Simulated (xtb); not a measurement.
## Geometry relaxation, with input and output: AlB2NH4 (part 1 of 3)

AlB2NH4, computed with GFN2-xTB (xtb 6.7.1).

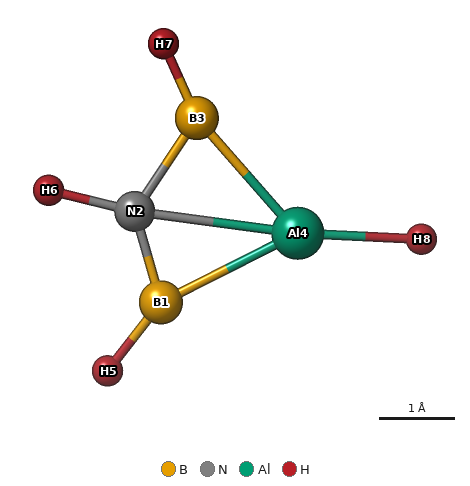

Fig. 1: The input geometry (ball-and-stick view, seen on its broad side; atoms are numbered from 1 in the order of the input). Sticks mark near contacts.

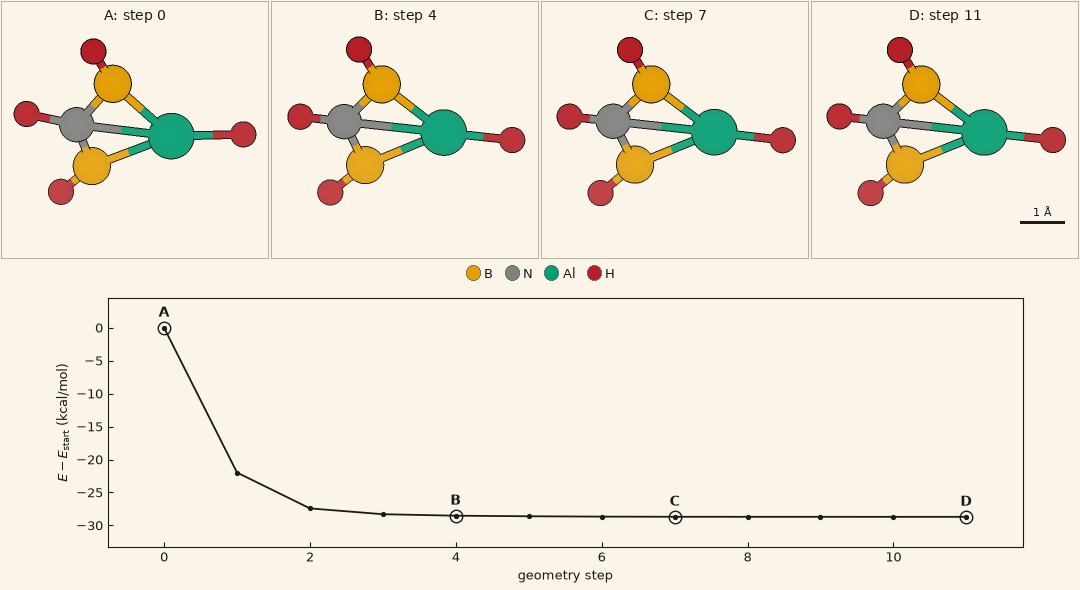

Fig. 2: Frames of the relaxation (ball-and-stick view, seen at a tilt) above the curves, on which the letters mark them (steps are counted from 0).

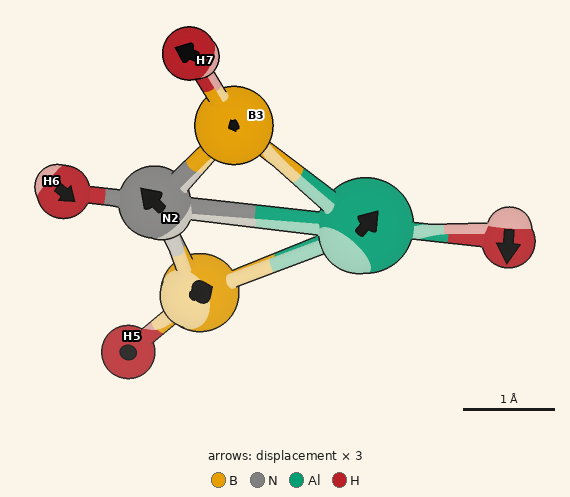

Fig. 3: Start (faint) and end (solid) with the displacements as black arrows, magnified 3 times (ball-and-stick view, seen at a tilt). The two geometries are laid on each other by the best rigid fit. The atom that moves furthest after the best rigid fit is H8 (0.13 Å). Largest moves by element: H 0.13 Å, B 0.12 Å, N 0.12 Å, Al 0.12 Å. Among the contacts that change: B1–N2 1.264 → 1.434 Å, N2–H6 1.183 → 1.014 Å, N2–Al4 2.195 → 2.351 Å, B3–H7 1.093 → 1.180 Å. Among the angles that change: B3–N2–H6 109.8° → 119.0°, B3–Al4–H8 134.0° → 142.9°, N2–Al4–H8 171.2° → 180.0°. The energy falls by 28.7 kcal/mol in 11 geometry steps. (Atoms are counted from 1 in the order of the input.)

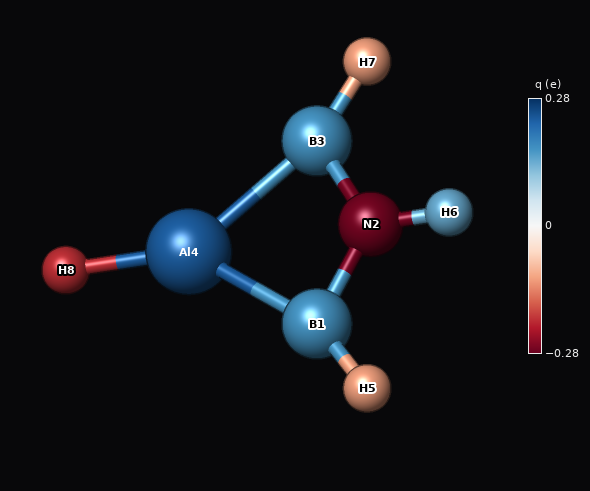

Fig. 4: Mulliken charges, as the colour of each atom (ball-and-stick view, seen at an oblique angle; atoms are numbered from 1 in the order of the input). By element: B +0.16, N −0.27, Al +0.23 and H −0.20 to +0.14 e.

These pictures come from the run below.

**Input file (coord)**
```
$coord
     -1.899911748438      1.237260385576     -0.574609022715  b
      0.413264206194      1.373320666549      0.006141609905  n
      2.239136485069     -0.657171157100      0.754756614176  b
     -1.087764151857     -2.492378683030      0.044106207749  al
     -3.130501400794      2.889410141814     -1.435001327257  h
      1.437722532877      3.359252748180      0.024075110828  h
      4.177995488935     -0.242565245357      1.331482130150  h
     -1.890916652084     -5.517603441421     -0.259761753091  h
$end
```

**File xtb.inp**
```
$opt
   hessian=lindh
$end
```

Launch command:
```bash
xtb coord --gfn2 -I xtb.inp --opt tight --uhf 0 > out.txt
```

**Log**
```
* xtb version 6.7.1
   ID    Z sym.   atoms
    1    5 b      1, 3
    2    7 n      2
    3   13 al     4
    4    1 h      5-8

           -------------------------------------------------
          |                Calculation Setup                |
           -------------------------------------------------

          program call               : xtb coord --gfn2 -I xtb.inp --opt tight --uhf 0
          coordinate file            : coord
          omp threads                :                     1

           -------------------------------------------------
          |                 G F N 2 - x T B                 |
           -------------------------------------------------

      * Hamiltonian:
        H0-scaling (s, p, d)           1.850000    2.230000    2.230000
        zeta-weighting                 0.500000
      * Dispersion:
        s8                             2.700000
        a1                             0.520000
        a2                             5.000000
        s9                             5.000000
      * Repulsion:
        kExp                           1.500000    1.000000
        rExp                           1.000000
      * Coulomb:
        alpha                          2.000000
        third order                    shell-resolved
        anisotropic                    true
        a3                             3.000000
        a5                             4.000000
        cn-shift                       1.200000
        cn-exp                         4.000000
        max-rad                        5.000000

          ...................................................
          :                      SETUP                      :
          :.................................................:
          :  # basis functions                  26          :
          :  # atomic orbitals                  25          :
          :  # shells                           13          :
          :  # electrons                        18          :
          :  max. iterations                   250          :
          :  Hamiltonian                  GFN2-xTB          :
          :  restarted?                      false          :
          :  GBSA solvation                  false          :
          :  PC potential                    false          :
          :  electronic temp.          300.0000000     K    :
          :  accuracy                    1.0000000          :
          :  -> integral cutoff          0.2500000E+02      :
          :  -> integral neglect         0.1000000E-07      :
          :  -> SCF convergence          0.1000000E-05 Eh   :
          :  -> wf. convergence          0.1000000E-03 e    :
          :  Broyden damping             0.4000000          :
          :  net charge                          0          :
          :  unpaired electrons                  0          :
          ...................................................

 iter      E             dE          RMSdq      gap      omega  full diag
   1     -8.1301333 -0.813013E+01  0.227E+01    1.45       0.0  T
   2     -8.2684747 -0.138341E+00  0.127E+01    0.58       1.0  T
   3     -8.3188973 -0.504226E-01  0.132E+01    1.62       1.0  T
   4     -8.5170064 -0.198109E+00  0.249E+00    1.56       1.0  T
   5     -8.5135231  0.348332E-02  0.253E+00    1.35       1.0  T
   6     -8.5236513 -0.101282E-01  0.137E+00    1.49       1.0  T
   7     -8.5247866 -0.113532E-02  0.726E-01    1.46       1.0  T
   8     -8.5252731 -0.486486E-03  0.224E-01    1.47       1.0  T
   9     -8.5253262 -0.530850E-04  0.542E-02    1.46       1.0  T
  10     -8.5253273 -0.114117E-05  0.320E-02    1.46       1.1  T
  11     -8.5253290 -0.164394E-05  0.557E-03    1.46       6.3  T
  12     -8.5253290  0.147465E-07  0.482E-03    1.46       7.3  T
  13     -8.5253290 -0.309986E-07  0.175E-03    1.46      20.2  T
  14     -8.5253290 -0.202973E-08  0.330E-04    1.46     107.0  T
  15     -8.5253290 -0.112223E-09  0.159E-04    1.46     222.2  T

   *** convergence criteria satisfied after 15 iterations ***

         #    Occupation            Energy/Eh            Energy/eV
      -------------------------------------------------------------
         1        2.0000           -0.5893289             -16.0365
       ...           ...                  ...                  ...
         3        2.0000           -0.5146925             -14.0055
         4        2.0000           -0.4663760             -12.6907
         5        2.0000           -0.4543247             -12.3628
         6        2.0000           -0.4343106             -11.8182
         7        2.0000           -0.4185465             -11.3892
         8        2.0000           -0.3487797              -9.4908
         9        2.0000           -0.3231104              -8.7923 (HOMO)
        10                         -0.2695531              -7.3349 (LUMO)
        11                         -0.1993491              -5.4246
        12                         -0.1838828              -5.0037
        13                         -0.1500426              -4.0829
        14                         -0.1374544              -3.7403
       ...                                ...                  ...
        25                          1.4047220              38.2244
      -------------------------------------------------------------
                  HL-Gap            0.0535574 Eh            1.4574 eV
             Fermi-level           -0.2963317 Eh           -8.0636 eV

 SCC (total)                   0 d,  0 h,  0 min,  0.009 sec
 SCC setup                      ...        0 min,  0.000 sec (  0.936%)
 Dispersion                     ...        0 min,  0.000 sec (  0.462%)
 classical contributions        ...        0 min,  0.000 sec (  0.164%)
 integral evaluation            ...        0 min,  0.001 sec ( 12.700%)
 iterations                     ...        0 min,  0.006 sec ( 66.611%)
 molecular gradient             ...        0 min,  0.002 sec ( 17.908%)
 printout                       ...        0 min,  0.000 sec (  1.079%)

         :::::::::::::::::::::::::::::::::::::::::::::::::::::
         ::                     SUMMARY                     ::
         :::::::::::::::::::::::::::::::::::::::::::::::::::::
         :: total energy              -8.402441682284 Eh    ::
         :: gradient norm              0.304112336065 Eh/a0 ::
         :: HOMO-LUMO gap              1.457369754447 eV    ::
         ::.................................................::
         :: SCC energy                -8.525327826910 Eh    ::
         :: -> isotropic ES            0.050509230562 Eh    ::
         :: -> anisotropic ES          0.008017844500 Eh    ::
         :: -> anisotropic XC         -0.006748458117 Eh    ::
         :: -> dispersion             -0.003744405503 Eh    ::
         :: repulsion energy           0.122886144625 Eh    ::
         :: add. restraining           0.000000000000 Eh    ::
         :: total charge               0.000000000000 e     ::
         :::::::::::::::::::::::::::::::::::::::::::::::::::::

      -----------------------------------------------------------
     |                   =====================                   |
     |                        A N C O P T                        |
     |                   =====================                   |
     |               Approximate Normal Coordinate               |
     |                Rational Function Optimizer                |
      -----------------------------------------------------------
      -----------------------------------------------------------
     |                   =====================                   |
     |                        A N C O P T                        |
     |                   =====================                   |
     |               Approximate Normal Coordinate               |
     |                Rational Function Optimizer                |
      -----------------------------------------------------------

          ...................................................
          :                      SETUP                      :
          :.................................................:
          :   optimization level             tight          :
          :   max. optcycles                   200          :
          :   ANC micro-cycles                  20          :
          :   degrees of freedom                18          :
          :.................................................:
          :   RF solver                   davidson          :
          :   write xtbopt.log                true          :
          :   linear?                        false          :
          :   energy convergence         0.1000000E-05 Eh   :
          :   grad. convergence          0.8000000E-03 Eh/α :
          :   maxmium RF displ.          1.0000000          :
          :   Hlow (freq-cutoff)         0.1000000E-01      :
          :   Hmax (freq-cutoff)         5.0000000          :
          :   S6 in model hess.         20.0000000          :
          ...................................................

generating ANC from exact Hessian ...
Using Lindh-Hessian (2007)
 Shifting diagonal of input Hessian by    3.8427847278196120E-003
 Lowest  eigenvalues of input Hessian
    0.000000    0.000000    0.000000    0.000000    0.000000    0.000000
    0.010000    0.014290    0.015935    0.038533    0.047473    0.063623
    0.077236    0.116595    0.128282    0.190874    0.280294    0.373656
 Highest eigenvalues
    0.426922    0.806735    1.061886    1.358701    1.531057    2.075932

........................................................................
.............................. CYCLE    1 ..............................
........................................................................

 iter      E             dE          RMSdq      gap      omega  full diag
   1     -8.5253290 -0.852533E+01  0.724E-05    1.46       0.0  T
   2     -8.5253290 -0.904166E-12  0.289E-05    1.46    1223.0  T
   3     -8.5253290  0.154543E-12  0.396E-05    1.46     893.9  T
     SCC iter.                  ...        0 min,  0.001 sec
     gradient                   ...        0 min,  0.002 sec
 * total energy  :    -8.4024417 Eh     change       -0.4089529E-10 Eh
   gradient norm :     0.3041125 Eh/α   predicted     0.0000000E+00 (-100.00%)
   displ. norm   :     0.2410613 α      lambda       -0.5169080E-01
   maximum displ.:     0.1341859 α      in ANC's #18, #10, #8, ...

........................................................................
.............................. CYCLE    2 ..............................
........................................................................
```

Timing: the xtb run behind this (8 atoms in its input) needed 0.13 s (wall time) on one thread of Intel Xeon at 2.5 GHz (Skylake/Cascade Lake). The host was shared, so the time is rough.
